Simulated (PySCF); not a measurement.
C₂H₁₀HfO₅Si₂ ((OMe)2Hf(OSiH2)2O)

Input file:

```
{"job": {"kind": "uv", "xc": "PBE0", "basis": "def2-SVPD", "ip": false, "nstates": 10}, "charge": 0, "multiplicity": 1}
Hf     0.225535     0.262805     0.203852
O     -0.389997     1.791329     1.206928
C     -0.901246     2.863614     1.916797
O      2.134028    -0.002183     0.299147
C      3.503392    -0.164106     0.402674
O     -0.742805    -1.369376     0.729741
Si    -1.692659    -2.463243    -0.076038
O     -1.835526    -1.965503    -1.656855
Si    -1.350693    -0.678404    -2.592862
O     -0.399887     0.312540    -1.664976
H     -1.427337     3.567639     1.247994
H     -1.621495     2.525145     2.682575
H     -0.097210     3.420237     2.430097
H      3.754866    -1.155104     0.820108
H      3.947576     0.603485     1.061263
H      3.988165    -0.082368    -0.586270
H     -1.053679    -3.807383    -0.057699
H     -3.049257    -2.507301     0.535254
H     -0.571395    -1.198872    -3.749038
H     -2.557957     0.061201    -3.053353
```

Command:

```sh
OMP_NUM_THREADS=1 python probes_run.py task.json out
```

Geometry: PBE0-D3(BJ)/def2-SVP; core potentials replace the inner electrons of Hf.

Method: PySCF 2.14.0, PBE0/def2-SVPD, SCF density, gas phase, scalar-relativistic core potentials on the heavy atoms.

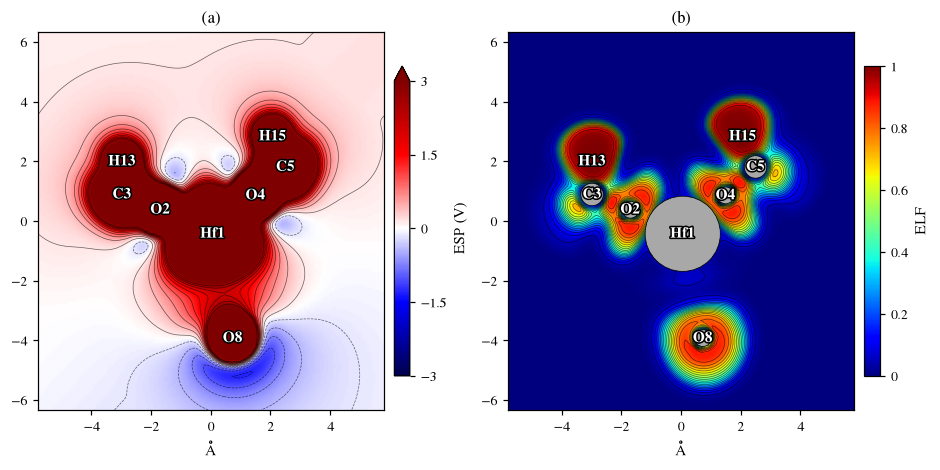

Figure 1. (a) molecular electrostatic potential; (b) electron localisation function on the plane of atoms O2, C3 and H13. Grey discs cover the atomic cores in the ELF map.

Interpret the plot.

Answer. The plane passes through Hf, O, C and H nuclei. C–O (1.38 Å): the ELF peaks at about 0.90 between the atoms, as expected for a shared but strongly polarised pair. Hf–O (1.93 Å): the ELF peaks at about 0.80 in the valence shell of O, 0.5 Å from its nucleus, and drops to about 0.15 between the two atoms. C–H (1.10 Å): the ELF climbs to about 1 towards the hydrogen, as it does in any bond to H (an ordinary covalent bond to hydrogen). The ELF also peaks beside O8, away from the bonds: lone-pair regions. In this plane, outside the dense part of the molecule, the potential is most negative (−1.3 V) near O8.

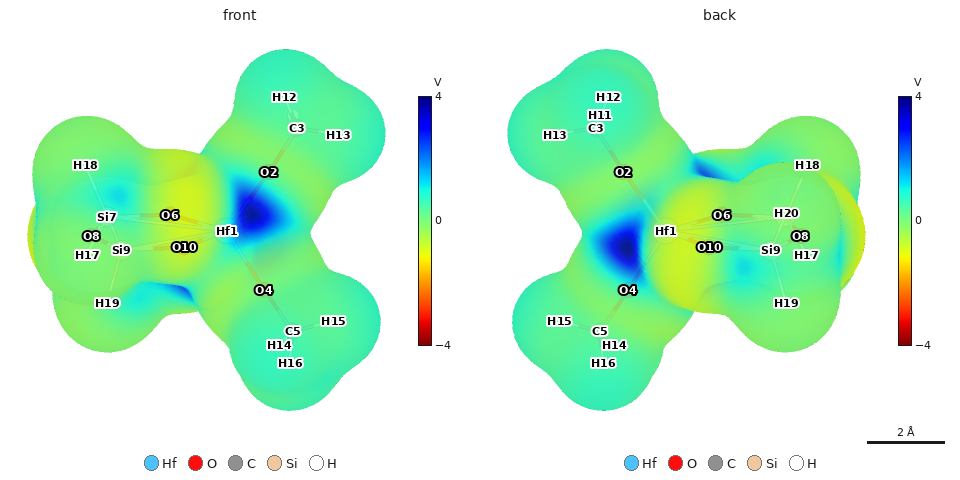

Figure 2. The molecular electrostatic potential painted on the density surface at 0.002 e/bohr³, seen from the front and from behind; the colour scale runs from red (negative) to blue (positive).

Where is the surface potential most negative and most positive?

Answer. The most negative region (about −1.0 V) lies over O6, O8 and O10, the most positive (about +3.3 V) over Hf1.

What dipole moment does the calculation give?

Answer. Its dipole moment is 2.43 D.

Cost: the TDDFT PBE0/def2-SVPD run behind this (20 atoms in its input) needed 2.9 min (wall time) on one thread of Arm Neoverse V2, with a peak memory of 1.5 GiB. The host was shared with other jobs, which can slow a run.
